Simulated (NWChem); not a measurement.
Single-point calculation, with input and output: CH$_{2}$S$_{3}$Si

CH$_{2}$S$_{3}$Si, computed with M06-2X/6-31+G*, RKS, dispersion D3(0) (NWChem 7.3.0).

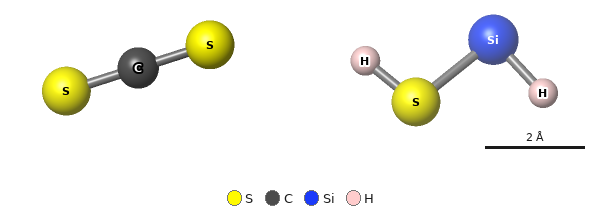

Figure 1. The structure (ball-and-stick view, seen on its broad side).

## Key numbers

```tsv
quantity	value
outcome	converged
total energy	−1523.165174 hartree
dispersion energy	−0.000132 hartree
basis functions	110
dipole moment	0.87 D
hardware	1 thread of Intel Xeon (Granite Rapids), 16 GiB of memory available, shared host
wall time	27 s
peak memory	0.12 GiB
```

## Input file
```
start m1
title "CH2S3Si M06-2X"
memory stack 880 mb heap 220 mb global 1100 mb

geometry units atomic noautosym nocenter noautoz
  S   2.56435835 -0.29479728  1.37779932
  C   0.00000000  0.00000000  0.00000000
  S  -2.56435835  0.29479728 -1.37779932
  Si 12.86378147 -4.61467340  1.92461047
  S   8.97531092 -5.53668968  2.01775507
  H  13.47006230 -7.22825912  2.97648872
  H   8.09154270 -3.33472410  1.10216386
end

basis spherical bse
  * library 6-31+G*
end

dft
  xc m06-2x
  mult 1
  disp vdw 3
  grid fine
  convergence energy 1e-08
  maxiter 100
  mulliken
  noprint "final vectors analysis"
end

task dft energy
```

Command:
```bash
nwchem m1.nw > m1.out
```

## Log
```
Northwest Computational Chemistry Package (NWChem) 7.3.0
             --------------------------------------------------------

           Job information
           ---------------

    nwchem branch   = 7.3.0
    use scalapack   = T
    input           = m1.nw
    prefix          = m1.
    data base       = ./m1.db
    status          = startup
    nproc           =        1

           Memory information
           ------------------

    heap     =     28835840 doubles =      220.0 Mbytes
    stack    =    115343357 doubles =      880.0 Mbytes
    global   =    144179200 doubles =     1100.0 Mbytes (distinct from heap & stack)
    total    =    288358397 doubles =     2200.0 Mbytes
    verify   = yes
    hardfail = no

           Directory information
           ---------------------

  0 permanent = .
  0 scratch   = .

                                NWChem Input Module
                                -------------------

                                  CH2S3Si M06-2X
                                  --------------

                             Geometry "geometry" -> ""
                             -------------------------

 Output coordinates in a.u. (scale by  1.000000000 to convert to a.u.)

  No.       Tag          Charge          X              Y              Z
 ---- ---------------- ---------- -------------- -------------- --------------
    1 S                   16.0000     2.56435835    -0.29479728     1.37779932
    2 C                    6.0000     0.00000000     0.00000000     0.00000000
    3 S                   16.0000    -2.56435835     0.29479728    -1.37779932
    4 Si                  14.0000    12.86378147    -4.61467340     1.92461047
    5 S                   16.0000     8.97531092    -5.53668968     2.01775507
    6 H                    1.0000    13.47006230    -7.22825912     2.97648872
    7 H                    1.0000     8.09154270    -3.33472410     1.10216386

      Atomic Mass
      -----------

      S                 31.972070
      C                 12.000000
      Si                27.976930
      H                  1.007825

 Effective nuclear repulsion energy (a.u.)     288.4406903791

            Nuclear Dipole moment (a.u.)
            ----------------------------
        X                 Y               Z
 ---------------- ---------------- ----------------
   345.2595203000  -163.7554457000    63.3072802800

            XYZ format geometry
            -------------------
     7
 geometry
 S                     1.35700010    -0.15600001     0.72910005
 C                     0.00000000     0.00000000     0.00000000
 S                    -1.35700010     0.15600001    -0.72910005
 Si                    6.80722049    -2.44198017     1.01846007
 S                     4.74953034    -2.92989021     1.06775008
 H                     7.12805051    -3.82503028     1.57509011
 H                     4.28186031    -1.76466013     0.58324004

 ==============================================================================
                                internuclear distances
 ------------------------------------------------------------------------------
       center one      |      center two      | atomic units |       a.u.
 ------------------------------------------------------------------------------
    2 C                |   1 S                |     2.92595  |     2.92595
    3 S                |   2 C                |     2.92595  |     2.92595
    5 S                |   4 Si               |     3.99737  |     3.99737
    6 H                |   4 Si               |     2.88181  |     2.88181
    7 H                |   5 S                |     2.54323  |     2.54323
 ------------------------------------------------------------------------------
                         number of included internuclear distances:          5
 ==============================================================================

 ==============================================================================
                                 internuclear angles
 ------------------------------------------------------------------------------
        center 1       |       center 2       |       center 3       |  degrees
 ------------------------------------------------------------------------------
    1 S                |   2 C                |   3 S                |   180.00
    5 S                |   4 Si               |   6 H                |    89.25
    4 Si               |   5 S                |   7 H                |    97.47
 ------------------------------------------------------------------------------
                            number of included internuclear angles:          3
 ==============================================================================

 Summary of "ao basis" -> "" (spherical)
 ------------------------------------------------------------------------------
       Tag                 Description            Shells   Functions and Types
 ---------------- ------------------------------  ------  ---------------------
 *                          6-31+G*                   on all atoms

                                 NWChem DFT Module
                                 -----------------

                                  CH2S3Si M06-2X

                      Basis "ao basis" -> "ao basis" (spherical)
                      -----
  [basis functions not shown]

 Summary of "ao basis" -> "ao basis" (spherical)
 ------------------------------------------------------------------------------
       Tag                 Description            Shells   Functions and Types
 ---------------- ------------------------------  ------  ---------------------
 S                          6-31+G*                 10       22   5s4p1d
 C                          6-31+G*                  8       18   4s3p1d
 Si                         6-31+G*                 10       22   5s4p1d
 H                          6-31+G*                  2        2   2s

 Summary of "ao basis" -> "ao basis" (spherical)
 ------------------------------------------------------------------------------
       Tag                 Description            Shells   Functions and Types
 ---------------- ------------------------------  ------  ---------------------
 S                          6-31+G*                 10       22   5s4p1d
 C                          6-31+G*                  8       18   4s3p1d
 Si                         6-31+G*                 10       22   5s4p1d
 H                          6-31+G*                  2        2   2s

  Caching 1-el integrals
  itol2e modified to match energy
  convergence criterion.
  tol_rho modified to match energy
  convergence criterion.

            General Information
            -------------------
          SCF calculation type: DFT
          Wavefunction type:  closed shell.
          No. of atoms     :     7
          No. of electrons :    70
           Alpha electrons :    35
            Beta electrons :    35
          Charge           :     0
          Spin multiplicity:     1
          Use of symmetry is: off; symmetry adaption is: off
          Maximum number of iterations: 100
          AO basis - number of functions:   110
                     number of shells:    52
          Convergence on energy requested:  1.00D-08
          Convergence on density requested:  1.00D-05
          Convergence on gradient requested:  5.00D-04

              XC Information
              --------------
                       M06-2X Method XC Functional
                     Hartree-Fock (Exact) Exchange  0.540
                        M06-2X Exchange Functional  1.000
                      M06-2X Correlation Potential  1.000

             Grid Information
             ----------------
          Grid used for XC integration:  fine
          Radial quadrature: Mura-Knowles
          Angular quadrature: Lebedev.
          Tag              B.-S. Rad. Rad. Pts. Rad. Cut. Ang. Pts.
          ---              ---------- --------- --------- ---------
          S                   1.00      123          23.0       770
          C                   0.70       70          21.0       590
          Si                  1.10      123          22.0       770
          H                   0.35       60          23.0       590
          Grid pruning is: on
          Number of quadrature shells:   682
          Spatial weights used:  Erf1

          Convergence Information
          -----------------------
          Convergence aids based upon iterative change in
          total energy or number of iterations.
          Levelshifting, if invoked, occurs when the
          HOMO/LUMO gap drops below (HL_TOL):  1.00D-02
          DIIS, if invoked, will attempt to extrapolate
          using up to (NFOCK): 10 stored Fock matrices.

                    Damping( 0%)  Levelshifting(0.5)       DIIS
                  --------------- ------------------- ---------------
          dE  on:    start            ASAP                start
          dE off:    2 iters        100 iters           100 iters

      Screening Tolerance Information
      -------------------------------
          Density screening/tol_rho:  1.00D-11
          AO Gaussian exp screening on grid/accAOfunc:  18
          CD Gaussian exp screening on grid/accCDfunc:  20
          XC Gaussian exp screening on grid/accXCfunc:  20
          Schwarz screening/accCoul:  1.00D-09

      Dispersion Parameters
      ---------------------

             DFT-D3 Model
          s6 scale factor  :        1.000000000000
          s8 scale factor  :        0.000000000000
          sr6 scale factor :        1.619000000000
          sr8 scale factor :        1.000000000000
              vdW contrib  :       -0.000132174884

      Superposition of Atomic Density Guess
      -------------------------------------

 Sum of atomic energies:       -1519.84648624

      Non-variational initial energy
      ------------------------------

 Total energy =   -1521.150382
 1-e energy   =   -2674.994019
 2-e energy   =     865.402947
 HOMO         =      -0.233885
 LUMO         =      -0.061455

   Time after variat. SCF:      0.6

     ---------------------------------------------
      Total Density - Mulliken Population Analysis
     ---------------------------------------------

    Atom       Charge   Shell Charges
 -----------   ------   -------------------------------------------------------
    1 S   16    16.25   2.00  2.00  5.98  1.34  2.99  0.56  1.22  0.09  0.02  0.05
    2 C    6     5.50   2.00  0.73  1.46  0.61  0.77 -0.02 -0.08  0.04
    3 S   16    16.26   2.00  2.00  5.98  1.34  2.99  0.57  1.22  0.11  0.01  0.05
    4 Si  14    13.60   2.00  2.00  5.97  1.19  1.19  0.70  0.38  0.02  0.08  0.08
    5 S   16    16.47   2.00  2.00  5.98  1.33  3.13  0.55  1.49 -0.04  0.01  0.03
    6 H    1     1.17   0.49  0.68
    7 H    1     0.75   0.40  0.35
   Time prior to 1st pass:      0.6

 Grid_pts file          = ./m1.gridpts.0
 Record size in doubles =  12289        No. of grid_pts per rec  =   3070
 Max. records in memory =    190        Max. recs in file   = *********

           Memory utilization after 1st SCF pass:
           Heap Space remaining (MW):        0.00                1292
          Stack Space remaining (MW):      115.34           115342564

   convergence    iter        energy       DeltaE   RMS-Dens  Diis-err    time
 ---------------- ----- ----------------- --------- --------- ---------  ------
 d= 0,ls=0.0,diis     1  -1523.0862339437 -1.81D+03  1.39D-02  5.27D-01     3.0
 d= 0,ls=0.0,diis     2  -1523.0346542190  5.16D-02  6.04D-03  1.04D+00     5.1
 d= 0,ls=0.0,diis     3  -1523.1649771528 -1.30D-01  3.09D-03  1.24D-02     7.0
 d= 0,ls=0.0,diis     4  -1523.1665897579 -1.61D-03  7.39D-04  1.95D-03     9.0
 d= 0,ls=0.0,diis     5  -1523.1650372742  1.55D-03  7.04D-04  3.17D-04    11.2
  Resetting Diis
 d= 0,ls=0.0,diis     6  -1523.1651399033 -1.03D-04  6.84D-04  6.15D-05    13.3
 d= 0,ls=0.0,diis     7  -1523.1651676354 -2.77D-05  2.01D-04  2.28D-05    15.5
 d= 0,ls=0.0,diis     8  -1523.1651637855  3.85D-06  8.10D-05  5.16D-05    17.6
 d= 0,ls=0.0,diis     9  -1523.1651735193 -9.73D-06  1.89D-05  3.24D-07    19.8
 d= 0,ls=0.0,diis    10  -1523.1651735802 -6.09D-08  5.58D-06  1.16D-07    21.9
 d= 0,ls=0.0,diis    11  -1523.1651736029 -2.27D-08  8.80D-07  2.28D-09    24.1
 d= 0,ls=0.0,diis    12  -1523.1651736033 -3.55D-10  4.37D-07  1.07D-09    26.2

         Total DFT energy =    -1523.165173603273
      One electron energy =    -2677.304780442625
           Coulomb energy =      969.678157131569
    Exchange-Corr. energy =     -103.979108496458
 Nuclear repulsion energy =      288.440690379124

    Dispersion correction =       -0.000132174884

 Numeric. integr. density =       69.999998465468

     Total iterative time =     25.5s

     ---------------------------------------------
      Total Density - Mulliken Population Analysis
     ---------------------------------------------

    Atom       Charge   Shell Charges
 -----------   ------   -------------------------------------------------------
    1 S   16    15.94   2.00  2.00  5.97  1.36  2.98  0.52  1.01 -0.01  0.04  0.07
    2 C    6     6.12   2.00  0.74  1.86  0.62  0.78 -0.00  0.07  0.05
    3 S   16    15.95   2.00  2.00  5.97  1.37  2.98  0.53  1.00  0.02  0.02  0.07
    4 Si  14    13.76   2.00  2.00  5.96  1.23  1.47  0.62  0.30  0.03  0.05  0.10
    5 S   16    16.24   2.00  2.00  5.97  1.35  3.06  0.54  1.28 -0.02  0.02  0.05
    6 H    1     1.11   0.50  0.61
    7 H    1     0.89   0.50  0.39

     -------------------------------------------
      Total Density - Lowdin Population Analysis
     -------------------------------------------

    Atom       Charge   Shell Charges
 -----------   ------   -------------------------------------------------------
    1 S   16    15.79   2.00  1.99  5.90  1.01  2.71  0.48  1.35  0.10  0.18  0.08
    2 C    6     6.45   1.99  0.62  1.69  0.41  1.27  0.09  0.26  0.11
    3 S   16    15.77   2.00  1.99  5.90  1.01  2.70  0.48  1.34  0.10  0.17  0.08
    4 Si  14    13.85   2.00  1.99  5.88  0.95  1.38  0.50  0.71  0.15  0.16  0.13
    5 S   16    16.29   2.00  1.99  5.90  1.07  2.78  0.52  1.56  0.13  0.27  0.06
    6 H    1     1.01   0.49  0.52
    7 H    1     0.85   0.48  0.37

 center of mass
 --------------
 x =   4.84797747 y =  -2.29694904 z =   0.88802945

 moments of inertia (a.u.)
 ------------------
        1174.278958901958        1887.544695888481        -953.263099501216
        1887.544695888481        4889.754189306127         375.716554791769
        -953.263099501216         375.716554791769        5550.863261002523

     Multipole analysis of the density
     ---------------------------------

     L   x y z        total         alpha         beta         nuclear
     -   - - -        -----         -----         ----         -------
     0   0 0 0     -0.000000    -35.000000    -35.000000     70.000000

     1   1 0 0      0.014699   -172.622410   -172.622410    345.259520
     1   0 1 0      0.314521     82.034983     82.034983   -163.755446
     1   0 0 1     -0.136673    -31.721977    -31.721977     63.307280

     2   2 0 0    -41.747284  -2052.334168  -2052.334168   4062.921051
     2   1 1 0      0.750511    887.727933    887.727933  -1774.705355
     2   1 0 1      0.252629   -399.094484   -399.094484    798.441597
     2   0 2 0    -48.104447   -451.432703   -451.432703    854.760959
     2   0 1 1      1.539978    171.407466    171.407466   -341.274953
     2   0 0 2    -43.772249   -115.796107   -115.796107    187.819966

 Task  times  cpu:       26.2s     wall:       26.2s
 Total times  cpu:       26.2s     wall:       26.2s
```
